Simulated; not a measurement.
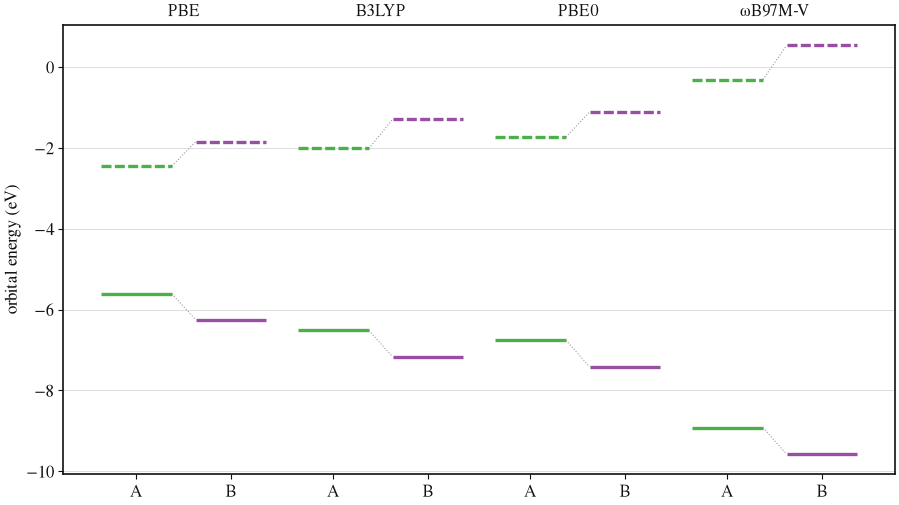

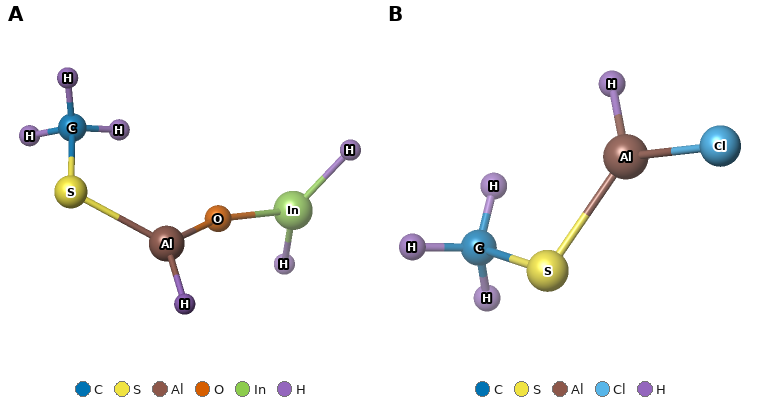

One change: A, CH₆AlInOS (SMILES C[S][AlH][O][InH2]), becomes B, CH₄AlClS (SMILES C[S][AlH][Cl]). InH₂O (bound through O) on Al is replaced by Cl. HOMO (solid) and LUMO (dashed) computed in def2-TZVPP at PBE0-D4/def2-TZVP geometries, both minima by their frequencies, gas phase. Empty levels above zero depend strongly on the basis.

What does the change do to HOMO and LUMO?

PBE: the HOMO falls by 0.63 eV, the LUMO rises by 0.60 eV, and the separation goes from 3.16 to 4.39 eV. B3LYP: the HOMO falls by 0.65 eV, the LUMO rises by 0.72 eV, and the separation goes from 4.50 to 5.87 eV. PBE0: the HOMO falls by 0.66 eV, the LUMO rises by 0.61 eV, and the separation goes from 5.03 to 6.30 eV. ωB97M-V: the HOMO falls by 0.65 eV, the LUMO rises by 0.84 eV, and the separation goes from 8.61 to 10.11 eV.

Do the functionals agree on the effect?

They agree on the direction for both levels; the HOMO shift lies between −0.66 and −0.63 eV and the LUMO shift between 0.60 and 0.84 eV, while the separations themselves differ by up to 5.7 eV between functionals.

Note: core potentials past krypton; spin-orbit coupling is left out, and with In it can shift these values; one conformer of each flexible molecule.
